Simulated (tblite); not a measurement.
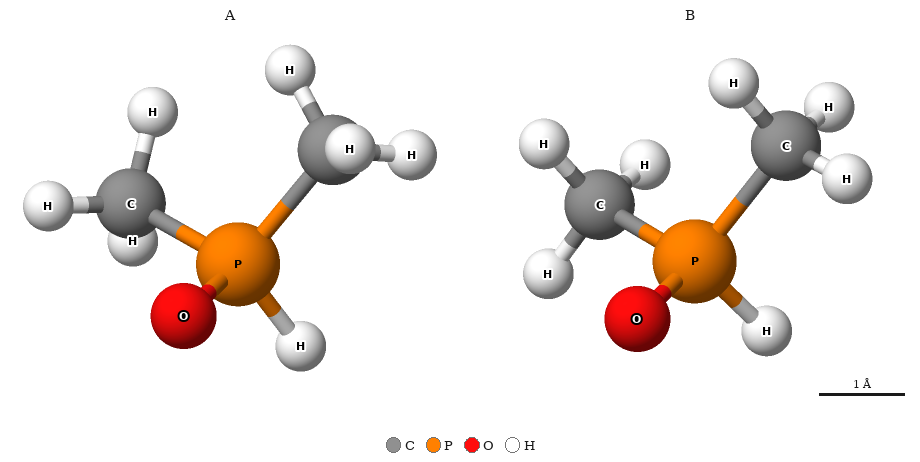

Two geometries of C2H7OP, drawn at one scale. One is the start of a relaxation, the other its converged end. Style: ball-and-stick. Shown at a tilt.

Method: GFN2-xTB geometry optimisation, gas phase (tblite). 

Question: Which geometry has the lower energy?

Answer: Structure B is the relaxed one. Over 90 geometry steps the energy falls by 0.353 eV. The atom that moves furthest after the best rigid fit is an H atom (1.09 Å). By element the largest moves are H 1.09 Å, C 0.17 Å, O 0.12 Å, P 0.06 Å. Among the contacts that change: O–P 1.515 → 1.464 Å, C–H 1.123 → 1.085 Å, C–P 1.813 → 1.824 Å, C–P 1.834 → 1.823 Å. Among the angles between lasting bonds that change: C–P–H 111.2° → 103.4°, H–C–H 115.3° → 108.5°, P–C–H 106.9° → 112.0°. Groups turn about C–P by about 60°, C–P by about 45°. The run took 0.46 s on 1 thread of Arm Neoverse N1, on a shared host.
